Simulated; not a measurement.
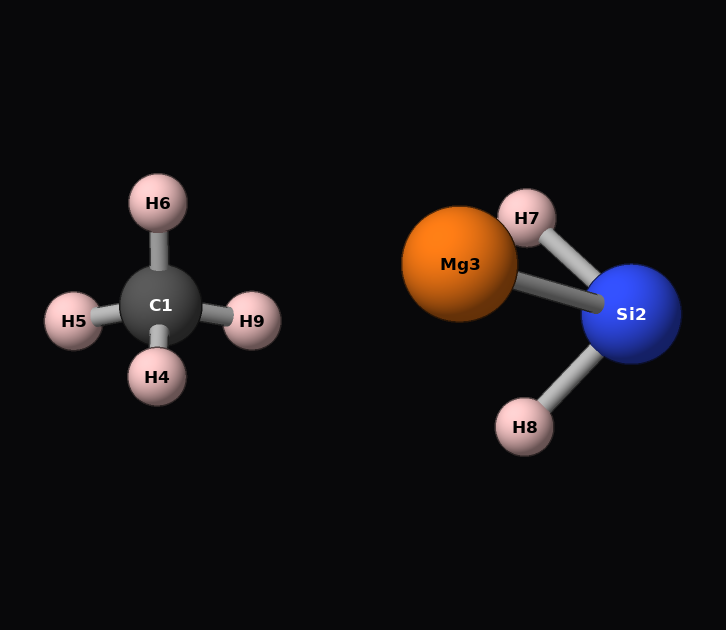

The questions are on Mulliken charges. The computed structure is the end point of a PBE0-D4/def2-TZVP optimisation. No frequency run is at hand to confirm it as a minimum. Method: RKS PBE0-D4/def2-TZVP.

Give the Mulliken charges atom by atom.

| atom | value (e) |
| --- | --- |
| C1 | −0.58 |
| Si2 | −0.36 |
| Mg3 | 0.34 |
| H4 | 0.14 |
| H5 | 0.15 |
| H6 | 0.14 |
| H7 | 0.00 |
| H8 | 0.00 |
| H9 | 0.18 |

Mulliken values depend strongly on the basis set and can even reverse the polarity of a bond.

Timing: the PBE0-D4/def2-TZVP run behind this (9 atoms in its input) took 43 s on 2 threads of Arm Neoverse V1. The host was shared, so the time is rough. The program was a development build.
